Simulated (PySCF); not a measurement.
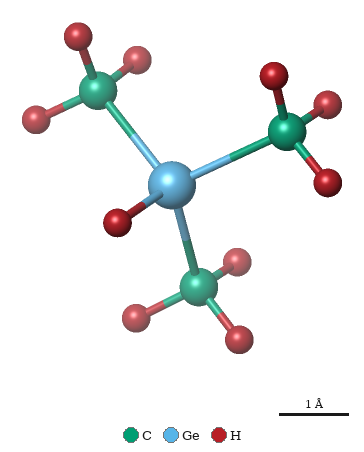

This is the input geometry for a relaxation of C3H10Ge. A ball-and-stick model, seen from a free direction.

The start comes from GFN2-xTB.

The calculation used PBE0-D3(BJ)/def2-SVP geometry optimisation, gas phase in PySCF.

```xyz
14

C    -0.2006    1.8029   -0.4746
Ge    0.0828    0.1047    0.4965
C     1.6680   -0.8359   -0.2191
C    -1.5224   -1.0408    0.3485
H     0.6646    2.4533   -0.3825
H    -0.3655    1.6068   -1.5310
H    -1.0666    2.3354   -0.0920
H     0.3255    0.4260    1.9590
H     1.8848   -1.7349    0.3510
H     1.4925   -1.1263   -1.2519
H     2.5481   -0.1995   -0.1933
H    -1.7225   -1.2769   -0.6938
H    -2.3965   -0.5395    0.7538
H    -1.3937   -1.9762    0.8849
```

> What does the optimiser find from here?

After 3 geometry steps the energy has fallen by 0.053 eV. The largest move after the best rigid fit is that of H8, 0.036 Å. Largest moves by element: H 0.036 Å, C 0.026 Å, Ge 0.004 Å. Some distances before and after: Ge2–H8 1.517 → 1.549 Å, C1–Ge2 1.977 → 1.956 Å, C1–H5 1.086 → 1.100 Å. The run took of the order of 23 core-seconds on a shared host.

Step by step:

```json
{"step": "0", "E − E(0), eV": "0.0000"}
{"step": "1", "E − E(0), eV": "-0.0521"}
{"step": "2", "E − E(0), eV": "-0.0528"}
{"step": "3", "E − E(0), eV": "-0.0528"}
```

Final geometry:

```xyz
14

C    -0.1986    1.7788   -0.4746
Ge    0.0832    0.1065    0.4999
C     1.6445   -0.8260   -0.2212
C    -1.5031   -1.0274    0.3417
H     0.6781    2.4368   -0.3824
H    -0.3664    1.5751   -1.5431
H    -1.0755    2.3160   -0.0840
H     0.3302    0.4274    1.9945
H     1.8556   -1.7389    0.3551
H     1.4680   -1.1123   -1.2691
H     2.5353   -0.1815   -0.1848
H    -1.6997   -1.2628   -0.7152
H    -2.3880   -0.5193    0.7526
H    -1.3647   -1.9732    0.8862
```
